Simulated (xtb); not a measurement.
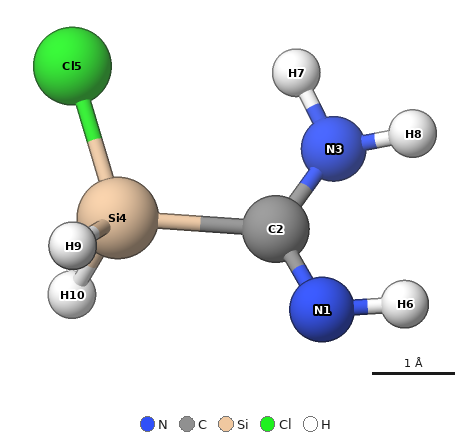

**Figure 1.** The input geometry (ball-and-stick view, seen at a tilt; atoms are numbered from 1 in the order of the input).

Geometry relaxation, with input and output: CH5ClN2Si (part 1 of 3)

CH5ClN2Si, SMILES N=C(N)[SiH2]Cl, computed with GFN2-xTB (xtb 6.7.1 later snapshot).

The geometry: force field.

The input (input.sdf):
```

     RDKit          3D

 10  9  0  0  0  0  0  0  0  0999 V2000
   -1.4258   -0.0033    1.0500 N   0  0  0  0  0  0  0  0  0  0  0  0
   -0.3168   -0.0195    0.4744 C   0  0  0  0  0  0  0  0  0  0  0  0
    0.8159    0.1483    1.1657 N   0  0  0  0  0  0  0  0  0  0  0  0
   -0.1806   -0.3307   -1.4400 Si  0  0  0  0  0  4  0  0  0  0  0  0
    1.6419    0.1565   -2.0963 Cl  0  0  0  0  0  0  0  0  0  0  0  0
   -1.3651    0.2053    2.0438 H   0  0  0  0  0  0  0  0  0  0  0  0
    1.7157    0.3808    0.6558 H   0  0  0  0  0  0  0  0  0  0  0  0
    0.8298    0.6507    2.0595 H   0  0  0  0  0  0  0  0  0  0  0  0
   -1.1925    0.5388   -2.1593 H   0  0  0  0  0  0  0  0  0  0  0  0
   -0.4394   -1.7782   -1.7507 H   0  0  0  0  0  0  0  0  0  0  0  0
  2  1  2  0
  3  2  1  0
  4  2  1  0
  5  4  1  0
  6  1  1  0
  7  3  1  0
  8  3  1  0
  9  4  1  0
 10  4  1  0
M  END
$$$$
```

Run as:
```bash
xtb input.sdf --opt --json --gfn 2 -u 0 > xtb.out
```

Output:
```
* xtb version 6.7.1
   ID    Z sym.   atoms
    1    7 N      1, 3
    2    6 C      2
    3   14 Si     4
    4   17 Cl     5
    5    1 H      6-10

           -------------------------------------------------
          |                Calculation Setup                |
           -------------------------------------------------

          program call               : xtb input.sdf --opt --json --gfn 2 -u 0
          coordinate file            : input.sdf
          omp threads                :                     1

           -------------------------------------------------
          |                 G F N 2 - x T B                 |
           -------------------------------------------------

      * Hamiltonian:
        H0-scaling (s, p, d)           1.850000    2.230000    2.230000
        zeta-weighting                 0.500000
      * Dispersion:
        s8                             2.700000
        a1                             0.520000
        a2                             5.000000
        s9                             5.000000
      * Repulsion:
        kExp                           1.500000    1.000000
        rExp                           1.000000
      * Coulomb:
        alpha                          2.000000
        third order                    shell-resolved
        anisotropic                    true
        a3                             3.000000
        a5                             4.000000
        cn-shift                       1.200000
        cn-exp                         4.000000
        max-rad                        5.000000

          ...................................................
          :                      SETUP                      :
          :.................................................:
          :  # basis functions                  37          :
          :  # atomic orbitals                  35          :
          :  # shells                           17          :
          :  # electrons                        30          :
          :  max. iterations                   250          :
          :  Hamiltonian                  GFN2-xTB          :
          :  restarted?                      false          :
          :  GBSA solvation                  false          :
          :  PC potential                    false          :
          :  electronic temp.          300.0000000     K    :
          :  accuracy                    1.0000000          :
          :  -> integral cutoff          0.2500000E+02      :
          :  -> integral neglect         0.1000000E-07      :
          :  -> SCF convergence          0.1000000E-05 Eh   :
          :  -> wf. convergence          0.1000000E-03 e    :
          :  Broyden damping             0.4000000          :
          :  net charge                          0          :
          :  unpaired electrons                  0          :
          ...................................................

 iter      E             dE          RMSdq      gap      omega  full diag
   1    -16.8826606 -0.168827E+02  0.627E+00    3.92       0.0  T
   2    -16.9608937 -0.782330E-01  0.251E+00    3.42       1.0  T
   3    -16.9661353 -0.524159E-02  0.237E+00    3.83       1.0  T
   4    -16.9713642 -0.522892E-02  0.120E+00    3.72       1.0  T
   5    -16.9697105  0.165367E-02  0.890E-01    3.65       1.0  T
   6    -16.9716331 -0.192257E-02  0.259E-01    3.64       1.0  T
   7    -16.9717972 -0.164136E-03  0.139E-01    3.60       1.0  T
   8    -16.9718113 -0.140738E-04  0.988E-02    3.61       1.0  T
   9    -16.9718379 -0.265853E-04  0.471E-02    3.61       1.0  T
  10    -16.9718417 -0.386389E-05  0.362E-02    3.61       1.0  T
  11    -16.9718471 -0.538916E-05  0.890E-03    3.61       3.6  T
  12    -16.9718472 -0.533205E-07  0.595E-03    3.61       5.3  T
  13    -16.9718473 -0.122050E-06  0.291E-03    3.61      10.9  T
  14    -16.9718473 -0.175550E-07  0.219E-03    3.61      14.4  T
  15    -16.9718473 -0.150060E-07  0.373E-04    3.61      84.8  T
  16    -16.9718473 -0.277133E-09  0.862E-05    3.61     366.8  T

   *** convergence criteria satisfied after 16 iterations ***

         #    Occupation            Energy/Eh            Energy/eV
      -------------------------------------------------------------
         1        2.0000           -1.0674779             -29.0476
       ...           ...                  ...                  ...
         9        2.0000           -0.4665981             -12.6968
        10        2.0000           -0.4622804             -12.5793
        11        2.0000           -0.4529323             -12.3249
        12        2.0000           -0.4317370             -11.7482
        13        2.0000           -0.4190026             -11.4016
        14        2.0000           -0.3907407             -10.6326
        15        2.0000           -0.3643755              -9.9152 (HOMO)
        16                         -0.2317436              -6.3061 (LUMO)
        17                         -0.1992718              -5.4225
        18                         -0.1873401              -5.0978
        19                         -0.1440499              -3.9198
        20                         -0.0711366              -1.9357
       ...                                ...                  ...
        35                          0.7377403              20.0749
      -------------------------------------------------------------
                  HL-Gap            0.1326320 Eh            3.6091 eV
             Fermi-level           -0.2980596 Eh           -8.1106 eV

 SCC (total)                   0 d,  0 h,  0 min,  0.006 sec
 SCC setup                      ...        0 min,  0.000 sec (  1.114%)
 Dispersion                     ...        0 min,  0.000 sec (  0.731%)
 classical contributions        ...        0 min,  0.000 sec (  0.113%)
 integral evaluation            ...        0 min,  0.001 sec ( 11.463%)
 iterations                     ...        0 min,  0.004 sec ( 65.404%)
 molecular gradient             ...        0 min,  0.001 sec ( 20.076%)
 printout                       ...        0 min,  0.000 sec (  0.918%)

         :::::::::::::::::::::::::::::::::::::::::::::::::::::
         ::                     SUMMARY                     ::
         :::::::::::::::::::::::::::::::::::::::::::::::::::::
         :: total energy             -16.821019915942 Eh    ::
         :: gradient norm              0.098472306104 Eh/a0 ::
         :: HOMO-LUMO gap              3.609099657175 eV    ::
         ::.................................................::
         :: SCC energy               -16.971839318590 Eh    ::
         :: -> isotropic ES            0.041113256934 Eh    ::
         :: -> anisotropic ES          0.003055665310 Eh    ::
         :: -> anisotropic XC          0.009448945670 Eh    ::
         :: -> dispersion             -0.006737375435 Eh    ::
         :: repulsion energy           0.150819402647 Eh    ::
         :: add. restraining           0.000000000000 Eh    ::
         :: total charge              -0.000000000000 e     ::
         :::::::::::::::::::::::::::::::::::::::::::::::::::::

      -----------------------------------------------------------
     |                   =====================                   |
     |                        A N C O P T                        |
     |                   =====================                   |
     |               Approximate Normal Coordinate               |
     |                Rational Function Optimizer                |
      -----------------------------------------------------------

          ...................................................
          :                      SETUP                      :
          :.................................................:
          :   optimization level            normal          :
          :   max. optcycles                   200          :
          :   ANC micro-cycles                  20          :
          :   degrees of freedom                24          :
          :.................................................:
          :   RF solver                   davidson          :
          :   write xtbopt.log                true          :
          :   linear?                        false          :
          :   energy convergence         0.5000000E-05 Eh   :
          :   grad. convergence          0.1000000E-02 Eh/α :
          :   maximum RF displ.          1.0000000          :
          :   Hlow (freq-cutoff)         0.1000000E-01      :
          :   Hmax (freq-cutoff)         5.0000000          :
          :   S6 in model hess.         20.0000000          :
          ...................................................

generating ANC from exact Hessian ...
Using Lindh-Hessian (1995)
 Shifting diagonal of input Hessian by    8.6439557896166065E-003
 Lowest  eigenvalues of input Hessian
    0.000000    0.000000    0.000000    0.000000    0.000000    0.000000
    0.010000    0.013179    0.014242    0.019221    0.019602    0.021146
    0.025522    0.032669    0.038927    0.060411    0.097951    0.145741
 Highest eigenvalues
    0.506686    0.836529    1.138208    1.325641    1.770244    2.189240

........................................................................
.............................. CYCLE    1 ..............................
........................................................................

 iter      E             dE          RMSdq      gap      omega  full diag
   1    -16.9718473 -0.169718E+02  0.208E-05    3.61       0.0  T
   2    -16.9718473 -0.122569E-11  0.106E-05    3.61    2984.9  T
   3    -16.9718473 -0.422773E-12  0.607E-06    3.61    5212.8  T
     SCC iter.                  ...        0 min,  0.001 sec
     gradient                   ...        0 min,  0.001 sec
 * total energy  :   -16.8210199 Eh     change       -0.1297806E-10 Eh
   gradient norm :     0.0984720 Eh/α   predicted     0.0000000E+00 (-100.00%)
   displ. norm   :     0.2403738 α      lambda       -0.1176419E-01
   maximum displ.:     0.1307409 α      in ANC's #10, #12, #8, ...

........................................................................
.............................. CYCLE    2 ..............................
........................................................................

 iter      E             dE          RMSdq      gap      omega  full diag
   1    -16.9792235 -0.169792E+02  0.598E-01    3.61       0.0  T
   2    -16.9793675 -0.143991E-03  0.333E-01    3.61       1.0  T
   3    -16.9793359  0.316533E-04  0.183E-01    3.59       1.0  T
   4    -16.9794349 -0.989735E-04  0.644E-02    3.60       1.0  T
   5    -16.9794416 -0.673081E-05  0.299E-02    3.59       1.1  T
   6    -16.9794434 -0.178140E-05  0.125E-02    3.60       2.5  T
   7    -16.9794437 -0.299678E-06  0.960E-03    3.60       3.3  T
   8    -16.9794440 -0.341137E-06  0.711E-03    3.60       4.5  T
   9    -16.9794442 -0.147479E-06  0.412E-03    3.60       7.7  T
  10    -16.9794442 -0.443095E-07  0.124E-03    3.60      25.6  T
  11    -16.9794442 -0.163115E-08  0.499E-04    3.60      63.4  T
  12    -16.9794442 -0.632376E-09  0.275E-04    3.60     115.0  T
     SCC iter.                  ...        0 min,  0.003 sec
     gradient                   ...        0 min,  0.001 sec
 * total energy  :   -16.8287821 Eh     change       -0.7762225E-02 Eh
   gradient norm :     0.0336786 Eh/α   predicted    -0.6221963E-02 ( -19.84%)
   displ. norm   :     0.1781524 α      lambda       -0.2859358E-02
   maximum displ.:     0.0859420 α      in ANC's #5, #10, #12, ...

........................................................................
.............................. CYCLE    3 ..............................
........................................................................

 iter      E             dE          RMSdq      gap      omega  full diag
   1    -16.9863229 -0.169863E+02  0.286E-01    3.60       0.0  T
   2    -16.9863546 -0.316971E-04  0.218E-01    3.61       1.0  T
   3    -16.9863508  0.383050E-05  0.133E-01    3.60       1.0  T
   4    -16.9863617 -0.109866E-04  0.563E-02    3.61       1.0  T
   5    -16.9863692 -0.747106E-05  0.224E-02    3.60       1.4  T
   6    -16.9863699 -0.698862E-06  0.760E-03    3.60       4.2  T
   7    -16.9863700 -0.481629E-07  0.425E-03    3.60       7.4  T
   8    -16.9863700 -0.362857E-07  0.253E-03    3.60      12.5  T
   9    -16.9863700 -0.254115E-07  0.124E-03    3.60      25.4  T
  10    -16.9863700 -0.350788E-08  0.702E-04    3.60      45.0  T
  11    -16.9863700 -0.111744E-08  0.251E-04    3.60     126.2  T
     SCC iter.                  ...        0 min,  0.003 sec
     gradient                   ...        0 min,  0.001 sec
 * total energy  :   -16.8301704 Eh     change       -0.1388290E-02 Eh
   gradient norm :     0.0122581 Eh/α   predicted    -0.1475054E-02 (   6.25%)
   displ. norm   :     0.0872994 α      lambda       -0.4354763E-03
   maximum displ.:     0.0463449 α      in ANC's #7, #8, #10, ...

........................................................................
.............................. CYCLE    4 ..............................
........................................................................
```

The xtb run behind this (10 atoms in its input) took 0.07 s of wall time on one thread of Arm Neoverse V2. The host was shared, so the time is rough.
